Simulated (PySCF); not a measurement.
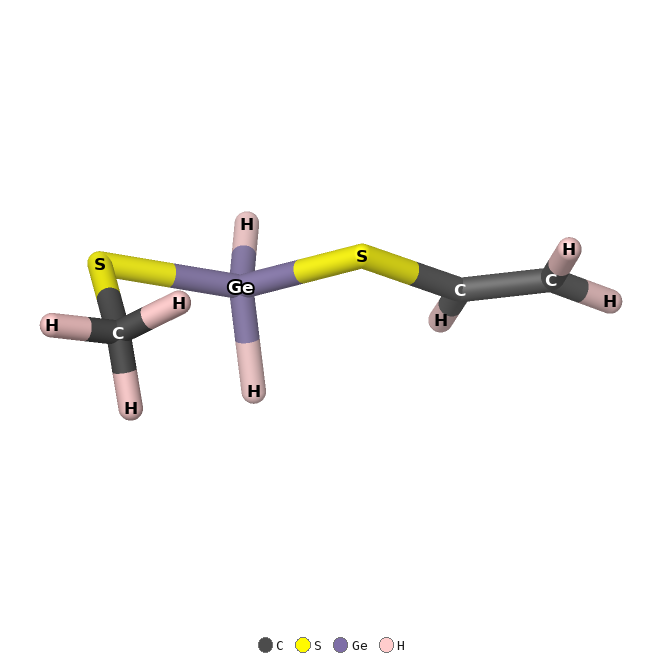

The computed structure is the end point of a GFN2-xTB optimisation. No frequency run is at hand to confirm it as a minimum. Properties computed with B3LYP/pcJ-1 (pcSseg-1 on Ge), gas phase (PySCF 2.14.0).

Question: Estimate the dipole moment.

Answer: 1.28 D.

The geometry is semi-empirical. Around Ge such bond lengths and angles can be off by a tenth of an ångström or more and by several degrees, and values that hang on the shape move with them.

The PySCF run behind this (14 atoms in its input) took 2.6 min of wall time on one thread of Intel Xeon at 2.5 GHz, with a peak memory of 1.1 GiB. The host was shared, so the time is rough.
